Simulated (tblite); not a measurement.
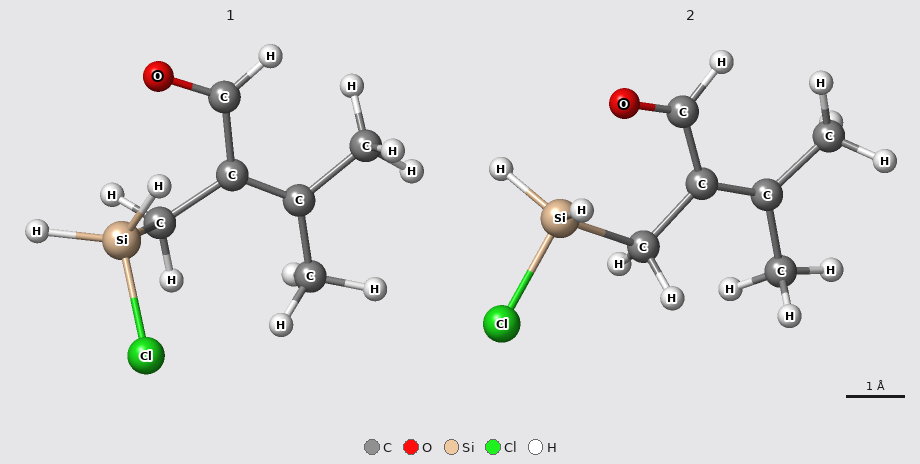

Two geometries of C6H11ClOSi, drawn at one scale. One is the start of a relaxation, the other its converged end. A ball-and-stick model, seen at a tilt.

Method: GFN2-xTB geometry optimisation, gas phase in tblite 0.8.0. 

Q: Which one is relaxed?

A: Structure 2 is the relaxed one. The energy falls by 0.863 eV in 164 geometry steps. The Cl atom moves most after the best rigid fit: 1.97 Å. By element the largest moves are Cl 1.97 Å, H 1.49 Å, C 0.74 Å, O 0.70 Å, Si 0.54 Å. Among the contacts that change: O–Si 2.980 → 2.273 Å, C–Si 3.247 → 2.898 Å, C–O 1.272 → 1.220 Å, C–H 1.136 → 1.089 Å. Bond angles that change, for instance: C–C–C 116.0° → 125.9°, Cl–Si–H 110.3° → 100.6°, C–Si–Cl 108.1° → 99.0°. Among other motions, groups turn about C–Si by about 70°, C–C by about 55°, C–C by about 50°.

A run of the GFN2-xTB geometry optimisation behind this (20 atoms in its input) took 2.3 s on one thread of Intel Xeon at 2.7 GHz, with a peak memory of 0.18 GiB. The host was shared with other jobs, which can slow a run.
